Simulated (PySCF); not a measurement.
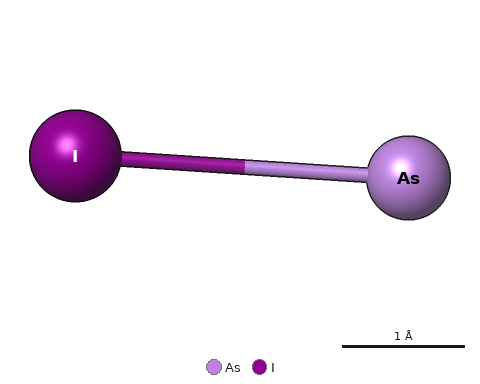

A diatomic species, drawn at its CCSD(T)/3-21G (ROHF) bond length. The species is neutral and a spin triplet. Singly occupied orbitals: π↑↑. Program: PySCF 2.14.0; non-relativistic.

Give the equilibrium distance, the harmonic wavenumber and the dissociation energy to ground-configuration atoms with CCSD(T)/3-21G (ROHF); HF/3-21G (ROHF); MP2/3-21G (ROHF); PBE/3-21G (UKS); revPBE/3-21G (UKS).

The species is AsI.

```
               level  r_e (Å)  ω_e (cm⁻¹)  D_e (eV)
CCSD(T)/3-21G (ROHF)    2.760         195      1.28
     HF/3-21G (ROHF)    2.716         218      0.34
    MP2/3-21G (ROHF)    2.725         212      1.07
     PBE/3-21G (UKS)    2.674         222      2.27
  revPBE/3-21G (UKS)    2.690         217      2.06
```
